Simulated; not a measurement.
**Run report: PtTeSe, single-point calculation**

- system: PtTeSe (slab, 3 atoms in the cell)
- method: DFT, HSE06, plane waves, PAW (unnamed code)

The run did not end well. The geometry comes from this level: r2SCAN (a point of a series of strains). It belongs to a series of runs on one base structure; here: uniaxial_y strain -1.0%. Figures and captions count atoms from 1; the log counts them from 0 in places.

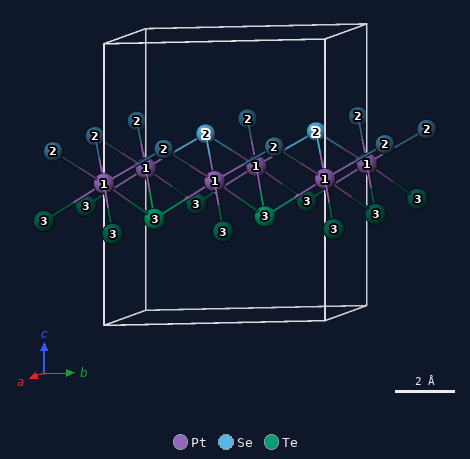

**Figure 1.** The input geometry (ball-and-stick view of the 1 × 2 repeat of the cell, with the vacuum cut short, seen slightly off an axis; neighbours outside the cell are drawn fainter; atoms are numbered from 1 in the order of the input). An atom can appear more than once, as a periodic image.

## What the run reported

- outcome: stopped at the time limit
- hardware: 4 threads of Arm Neoverse V2, 24 GiB of memory available, shared host
- wall time: 7.7 min (CPU time 30 min)
- peak memory: 3.6 GiB

## Diagnosis

The run was cut off by its time limit, so the output is incomplete. The program warns: the exchange loop's threshold is looser than advised for the stress; the SCF threshold is looser than advised for the printed stress.

## The input
```yaml
crystal:
  lattice:
    - [3.850195817, 0.0, 0.0]
    - [-1.9250979085, 3.3010237132, 0.0]
    - [0.0, 0.0, 30.294325408]
  atoms:
    - { symbol: Pt, position: [0.0001343444, 0.0002686889, 0.2983267043] }
    - { symbol: Se, position: [0.3342815785, 0.668563157, 0.3415891586] }
    - { symbol: Te, position: [0.665584077, 0.3311681541, 0.2513401606] }
  periodic: [true, true, false]
kpoints:
  mp_grid: { grid: [6, 6, 1] }
  band_path:
    path:
      - [0.0, 0.0, 0.0]
      - [0.5, 0.0, 0.0]
      - [0.3333333333, 0.3333333333, 0.0]
      - [0.2, 0.0, 0.0]
      - [0.263021, 0.263021, 0.0]
    npoints: 1
hamiltonian:
  xc: hse06
scf:
  occupations: { method: fixed }
  n_extra_bands: 4
output:
  forces: true
  stress: true
  eigenvalues: true
```

Run as:
```bash
dft run input.yaml --threads 4 --pin off --max-ram 5529MiB --backend cpu --events-out ev --progress --plain --runs-dir out
```

## The program's output
```
Warning: output.stress: scf.convergence.dr2_threshold = 1e-7 eV (the SCF's general default) is looser than the 3e-10 eV advised for a printed stress (1e-10 eV for each atom of the cell: 3). What an SCF threshold leaves in a stress goes as its square root, and in the free energy as the threshold itself, and one threshold admits the most on a small cell: of the crystals measured, under no hybrid functional and no lock of the moments, on runs that ended without the residual-converged pass, on stresses that held no estimate of that error, the worst erred by over 100 MPa in a component at 1e-7 eV an atom and by under 5 at 1e-10. Set scf.convergence.dr2_threshold to 3e-10 eV or tighter. The threshold is an SCF's pass mark: one that does not reach it within its budget of iterations ends unconverged, or closes short of it on a stop that the run arms, and scf.convergence.dr2_threshold's page says what that costs each kind of run
Warning: output.stress: scf.exx.energy_threshold = 1e-6 eV is looser than the 3e-8 eV advised for a stress under a hybrid functional (1e-8 eV for each atom of the cell: 3). Every SCF of the exchange loop can meet its threshold on dr2 while the loop round them stops early: no threshold on dr2 bounds what that leaves in the stress. Set scf.exx.energy_threshold to 3e-8 eV or tighter. The threshold is the loop's pass mark: a loop that does not reach it within its budget of cycles ends unconverged, and scf.exx.energy_threshold's page has the law
scf.n_extra_bands = 4 over 25 filled bands (N_el = 50.0): the run solves 29 bands
Engine: dft, aarch64-unknown-linux-gnu
Pseudopotentials: kind: paw
Pseudopotential: Pt, paw, valence charge 18, recommended cutoff 420 eV (normal), Pt.paw
Pseudopotential: Se, paw, valence charge 16, recommended cutoff 420 eV (normal), Se.paw
Pseudopotential: Te, paw, valence charge 16, recommended cutoff 420 eV (normal), Te.paw
Functional definition: HSE06
  parameter a = 0.25
  parameter omega = 0.11/bohr
  exchange = pbe_x - a*pbe_x_sr(omega) + a*exact_x_sr(omega)
  correlation = pbe_c
davidson cushion auto → on  (no smearing: the cushion is to keep the highest requested band from converging to the state above it; pin scf.eigensolver.cushion to override)
Crystal: 3 atoms, lattice volume = 385.028 Å³
Basis set: ecut = 420 eV, 7521 PW (Γ), exchange–correlation on 54×54×432 points (8 copies of the dense FFT grid, shifted against one another)
Bands: 29, of which v1, the nominal top of the filled ones, is band 25 counted from 1 (24 counted from 0)
Symmetry: 2 space group operations
Space group: Cm (ITA 8), of the structure as read, at distance tolerance 7.3e-5 Å
k-points: 13 of 36 (time reversal used)
Non-local potential: Pt, projectors of the file, l = 0: 3, l = 1: 2, l = 2: 2, l = 3: 1
Non-local potential: Se, projectors of the file, l = 0: 2, l = 1: 2, l = 2: 3, l = 3: 1
Non-local potential: Te, projectors of the file, l = 0: 2, l = 1: 2, l = 2: 2, l = 3: 2
PAW form: soft (Blöchl's): semilocal exchange-correlation on the pseudo side does not see the compensation charge
PAW frozen core: Pt, regenerated for the run's functional, and the local potential with it (the file was generated under x = pbe(κ = 0.804, μ = 0.2195149727645171), c = pbe(β = 0.06672455060314922))
PAW frozen core: Se, regenerated for the run's functional, and the local potential with it (the file was generated under x = pbe(κ = 0.804, μ = 0.2195149727645171), c = pbe(β = 0.06672455060314922))
PAW frozen core: Te, regenerated for the run's functional, and the local potential with it (the file was generated under x = pbe(κ = 0.804, μ = 0.2195149727645171), c = pbe(β = 0.06672455060314922))
PAW one-centre angular grid: Pt, 590 points (default); XC on 64 Gauss nodes
PAW one-centre angular grid: Se, 590 points (default); XC on 64 Gauss nodes
PAW one-centre angular grid: Te, 590 points (default); XC on 64 Gauss nodes
Initial density: superposition of atomic densities (neutral atoms: chi_scale 0, normalization atom), corrected by the library's trained network
Initial wavefunctions: pseudopotential atomic-orbital guess
Functional: x = pbe(κ = 0.804, μ = 0.2195149727645171), c = pbe(β = 0.06672455060314922), warm-up for x = pbe(κ = 0.804, μ = 0.2195149727645171) + 0.25 (exact − pbe) at short range (hse, ω = 0.20786987370883472 Å⁻¹), c = pbe(β = 0.06672455060314922); HSE06 as pw.x's `hse` composes it (authors' and Libxc's form: `xc: wpbeh`)
SCF iter   1: F=—  HF=-24973.092178 eV  |F-HF|=—  |Δ(HF+E_count)|=         —  Δρ=2.77e-3  dr2=4.13e-2  ethr=1.77e-3  ⟨swp⟩=16.1  Hψ=1838  notcnv=0
preconditioner: auto → none  [insulator: Δε(μ)=0.969 eV  Ē_g=8.207 eV  n_scr=44 (ndim 8)  ℏωp=8.9 eV  f_vac=0.783]
SCF iter   2: F=—  HF=-24973.109684 eV  |F-HF|=—  |Δ(HF+E_count)|=   1.75e-2  Δρ=3.43e-3  dr2=1.98e-1  ethr=8.26e-5  ⟨swp⟩=5.1  Hψ=1145  notcnv=0  defer=8
SCF iter   3: F=—  HF=-24973.098561 eV  |F-HF|=—  |Δ(HF+E_count)|=   1.11e-2  Δρ=1.75e-3  dr2=1.59e-1  ethr=8.26e-5  ⟨swp⟩=4.8  Hψ=1050  notcnv=0  defer=5
SCF iter   4: F=—  HF=-24973.086949 eV  |F-HF|=—  |Δ(HF+E_count)|=   1.16e-2  Δρ=5.35e-4  dr2=5.10e-3  ethr=8.26e-5  ⟨swp⟩=3.2  Hψ=882  notcnv=0
iter 5 solved again at ethr=5.08e-7 eV; its pass at ethr=1.02e-5 eV (dr2=2.54e-4 eV) is discarded
SCF iter   5: F=—  HF=-24973.086848 eV  |F-HF|=—  |Δ(HF+E_count)|=   1.01e-4  Δρ=2.04e-4  dr2=1.84e-4  ethr=5.08e-7  ⟨swp⟩=4.6  Hψ=1908  notcnv=0
eigensolver tolerance schedule: the retry pair's looser diagonalisation over-reported the residual by 0.38 of it (diagonalisation noise at 0.41 of the residual, at the tolerance the schedule requests for it); recorded, not acted on — ethr = c·dr2/N_el stays at c = 1.0e-1
SCF iter   6: F=-24973.086949 eV  HF=-24973.086938 eV  |F-HF|=1.07e-5  |Δ(HF+E_count)|=   8.96e-5  Δρ=5.37e-5  dr2=7.84e-6  ethr=3.68e-7  ⟨swp⟩=4.4  Hψ=911  notcnv=0  defer=17
SCF 1 stopped early in 6 iterations: F = -24973.086949 eV  dr2 = 7.84e-6
  greatest PAW one-centre occupation: 1.000 electrons in one spin orbital (limit 2), on the Pt atom at site 0 (counted from 0), in its partial waves of l = 0
Initial density: handed on by an earlier stage of this run
Initial wavefunctions: those handed on with the density
Functional: x = pbe(κ = 0.804, μ = 0.2195149727645171) + 0.25 (exact − pbe) at short range (hse, ω = 0.20786987370883472 Å⁻¹), c = pbe(β = 0.06672455060314922); HSE06 as pw.x's `hse` composes it (authors' and Libxc's form: `xc: wpbeh`)
Exchange kernel: α = 0.2500, screened, ω = 0.2079 Å⁻¹, Wigner–Seitz truncation, v(0) = 1046.6497 eV·Å³, q-mesh 6×6×1, nearest image of the exchange supercell L = 22.93 Å, pair-density grid 18×18×135, without the augmentation charges, whose exchange is taken in its separable form by FFT convolution over the k-point mesh (sized by the pseudopotential files, 24×24×216 at the most)
Frozen-core exchange: fock
SCF iter   1: F=—  HF=-24981.325479 eV  |F-HF|=—  |Δ(HF+E_count)|=         —  Δρ=2.67e-3  dr2=3.24e-2  ethr=1.57e-7  ⟨swp⟩=15.1  Hψ=2285  notcnv=0
preconditioner: auto → none  [insulator: Δε(μ)=1.368 eV  Ē_g=9.519 eV  n_scr=44 (ndim 8)  ℏωp=8.9 eV  f_vac=0.783]
SCF iter   2: F=—  HF=-24981.316179 eV  |F-HF|=—  |Δ(HF+E_count)|=   9.30e-3  Δρ=1.19e-3  dr2=2.69e-3  ethr=1.57e-7  ⟨swp⟩=6.8  Hψ=1675  notcnv=0  defer=7
SCF iter   3: F=—  HF=-24981.328343 eV  |F-HF|=—  |Δ(HF+E_count)|=   1.22e-2  Δρ=6.83e-4  dr2=6.92e-4  ethr=1.57e-7  ⟨swp⟩=6.5  Hψ=1656  notcnv=0  defer=17
SCF iter   4: F=—  HF=-24981.328191 eV  |F-HF|=—  |Δ(HF+E_count)|=   1.53e-4  Δρ=1.81e-4  dr2=1.06e-4  ethr=1.57e-7  ⟨swp⟩=4.9  Hψ=1287  notcnv=0  defer=2
SCF iter   5: F=—  HF=-24981.328185 eV  |F-HF|=—  |Δ(HF+E_count)|=   6.00e-6  Δρ=2.67e-5  dr2=6.71e-5  ethr=1.38e-7  ⟨swp⟩=4.0  Hψ=974  notcnv=0  defer=13
SCF iter   6: F=—  HF=-24981.328570 eV  |F-HF|=—  |Δ(HF+E_count)|=   3.86e-4  Δρ=1.18e-4  dr2=5.15e-5  ethr=1.43e-8  ⟨swp⟩=6.2  Hψ=1380  notcnv=0  defer=12
SCF iter   7: F=-24981.328560 eV  HF=-24981.328560 eV  |F-HF|=6.50e-8  |Δ(HF+E_count)|=   1.07e-5  Δρ=1.10e-5  dr2=2.68e-6  ethr=1.43e-8  ⟨swp⟩=5.1  Hψ=1162  notcnv=0  defer=10
SCF 2 stopped early in 7 iterations: F = -24981.328560 eV  dr2 = 2.68e-6
  Residual-converged pass: ⟨swp⟩=5.0  Hψ=1405  notcnv=0  max |occ|·‖R‖ = 6.2e-6 eV (tolerance 6.7e-6 eV)  dr2=2.69e-6  dr2_onsite=7.18e-8  max |Δocc| = 0.0e0
hybrid outer 1: dexx = +1.532e-2 eV, tail = 1.47e-4 eV
Exchange kernel: α = 0.2500, screened, ω = 0.2079 Å⁻¹, Wigner–Seitz truncation, v(0) = 1046.6497 eV·Å³, q-mesh 6×6×1, nearest image of the exchange supercell L = 22.93 Å, pair-density grid 18×18×135, without the augmentation charges, whose exchange is taken in its separable form by FFT convolution over the k-point mesh (sized by the pseudopotential files, 24×24×216 at the most)
Frozen-core exchange: fock
SCF iter   1: F=—  HF=-24981.328889 eV  |F-HF|=—  |Δ(HF+E_count)|=         —  Δρ=4.96e-5  dr2=9.84e-6  ethr=1.47e-6  ⟨swp⟩=4.0  Hψ=872  notcnv=0
preconditioner: auto → none  [insulator: Δε(μ)=1.419 eV  Ē_g=9.518 eV  n_scr=44 (ndim 8)  ℏωp=8.9 eV  f_vac=0.783]
SCF iter   2: F=—  HF=-24981.328890 eV  |F-HF|=—  |Δ(HF+E_count)|=   9.17e-7  Δρ=1.45e-5  dr2=8.62e-7  ethr=1.43e-8  ⟨swp⟩=5.2  Hψ=1209  notcnv=0  defer=4
SCF iter   3: F=—  HF=-24981.328892 eV  |F-HF|=—  |Δ(HF+E_count)|=   1.76e-6  Δρ=5.93e-6  dr2=1.91e-7  ethr=1.11e-9  ⟨swp⟩=5.2  Hψ=1230  notcnv=0  defer=12
SCF iter   4: F=—  HF=-24981.328892 eV  |F-HF|=—  |Δ(HF+E_count)|=   1.66e-8  Δρ=1.56e-6  dr2=1.78e-8  ethr=3.09e-10  ⟨swp⟩=4.2  Hψ=912  notcnv=0  defer=15
SCF iter   5: F=—  HF=-24981.328892 eV  |F-HF|=—  |Δ(HF+E_count)|=   8.02e-8  Δρ=1.57e-6  dr2=2.94e-8  ethr=1.04e-11  ⟨swp⟩=5.5  Hψ=1299  notcnv=0  defer=21
SCF iter   6: F=—  HF=-24981.328892 eV  |F-HF|=—  |Δ(HF+E_count)|=  1.24e-10  Δρ=2.52e-7  dr2=2.09e-9  ethr=1.04e-11  ⟨swp⟩=4.5  Hψ=1012  notcnv=0  defer=18
SCF iter   7: F=-24981.328892 eV  HF=-24981.328892 eV  |F-HF|=3.20e-10  |Δ(HF+E_count)|=   4.23e-9  Δρ=4.00e-7  dr2=5.73e-10  ethr=2.99e-12  ⟨swp⟩=5.5  Hψ=1130  notcnv=0  defer=17
SCF 3 converged in 7 iterations: F = -24981.328892 eV  dr2 = 5.73e-10
  Residual-converged pass: ⟨swp⟩=3.8  Hψ=1015  notcnv=0  max |occ|·‖R‖ = 5.3e-7 eV (tolerance 5.4e-7 eV)  dr2=5.72e-10  dr2_onsite=1.52e-11  max |Δocc| = 0.0e0
hybrid outer 2: dexx = +2.894e-6 eV, tail = 6.80e-8 eV, Δε = 3.40e-3 eV (about 1.17e-4 eV left of the loop's levels), ΔF = 4.62e-3 eV/Å (tail 1.23e-3)
Exchange kernel: α = 0.2500, screened, ω = 0.2079 Å⁻¹, Wigner–Seitz truncation, v(0) = 1046.6497 eV·Å³, q-mesh 6×6×1, nearest image of the exchange supercell L = 22.93 Å, pair-density grid 18×18×135, without the augmentation charges, whose exchange is taken in its separable form by FFT convolution over the k-point mesh (sized by the pseudopotential files, 24×24×216 at the most)
Frozen-core exchange: fock
SCF iter   1: F=—  HF=-24981.328893 eV  |F-HF|=—  |Δ(HF+E_count)|=         —  Δρ=1.99e-6  dr2=4.77e-9  ethr=6.80e-10  ⟨swp⟩=6.4  Hψ=947  notcnv=0
SCF iter   2: F=-24981.328893 eV  HF=-24981.328893 eV  |F-HF|=6.58e-10  |Δ(HF+E_count)|=  5.09e-10  Δρ=4.59e-7  dr2=1.39e-9  ethr=8.86e-12  ⟨swp⟩=4.8  Hψ=1159  notcnv=0  defer=14
SCF 4 converged in 2 iterations: F = -24981.328893 eV  dr2 = 1.39e-9
  Residual-converged pass: ⟨swp⟩=3.2  Hψ=906  notcnv=0  max |occ|·‖R‖ = 1.2e-6 eV (tolerance 1.2e-6 eV)  dr2=1.39e-9  dr2_onsite=5.49e-11  max |Δocc| = 0.0e0
hybrid outer 3: dexx = +1.754e-9 eV, tail = 2.92e-9 eV, Δε = 1.20e-4 eV (about 3.53e-5 eV left of the loop's levels), ΔF = 4.41e-4 eV/Å (tail 1.36e-3)
Exchange kernel: α = 0.2500, screened, ω = 0.2079 Å⁻¹, Wigner–Seitz truncation, v(0) = 1046.6497 eV·Å³, q-mesh 6×6×1, nearest image of the exchange supercell L = 22.93 Å, pair-density grid 18×18×135, without the augmentation charges, whose exchange is taken in its separable form by FFT convolution over the k-point mesh (sized by the pseudopotential files, 24×24×216 at the most)
Frozen-core exchange: fock
SCF iter   1: F=—  HF=-24981.328893 eV  |F-HF|=—  |Δ(HF+E_count)|=         —  Δρ=6.18e-7  dr2=1.88e-9  ethr=2.92e-11  ⟨swp⟩=6.5  Hψ=899  notcnv=0
SCF iter   2: F=-24981.328893 eV  HF=-24981.328893 eV  |F-HF|=7.64e-11  |Δ(HF+E_count)|=  2.00e-10  Δρ=2.00e-7  dr2=5.21e-11  ethr=3.54e-12  ⟨swp⟩=3.8  Hψ=892  notcnv=0  defer=20
SCF 5 converged in 2 iterations: F = -24981.328893 eV  dr2 = 5.21e-11
  Residual-converged pass: ⟨swp⟩=5.0  Hψ=1171  notcnv=0  max |occ|·‖R‖ = 3.4e-7 eV (tolerance 3.4e-7 eV)  dr2=5.28e-11  dr2_onsite=9.96e-12  max |Δocc| = 0.0e0
```

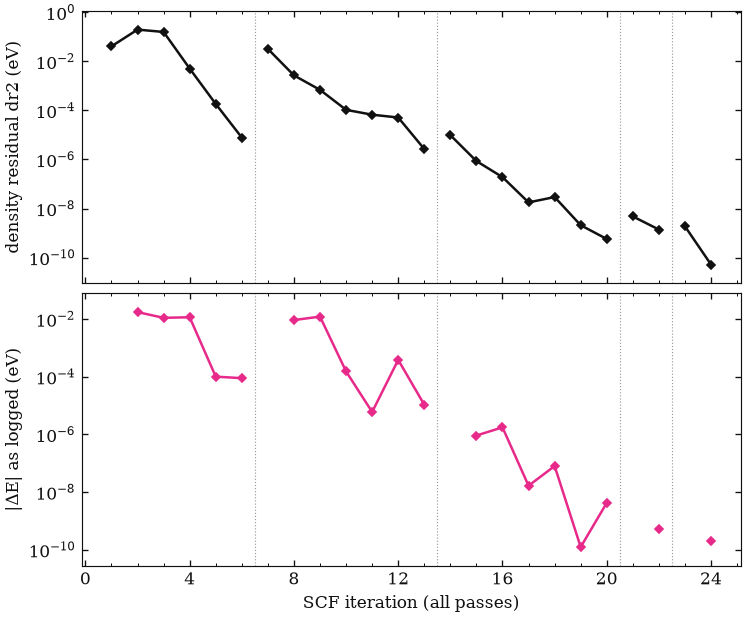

**Figure 2.** Convergence of the self-consistent field: density residual dr2 and size of the energy change against the SCF iteration. The run starts with a semilocal functional; after that each stretch between dotted lines is one SCF of the hybrid functional between two exact rebuilds of the exchange operator by the outer loop. Early passes are stopped at a loose threshold. The 5 passes take 2 to 7 iterations each, 24 in all.

```
hybrid outer 4: dexx = +7.213e-11 eV, tail = 1.24e-10 eV, Δε = 2.10e-5 eV (about 5.04e-6 eV left of the loop's levels), ΔF = 5.07e-5 eV/Å (tail 2.82e-4)
NSCF: frozen V_eff on 5 k-points
```
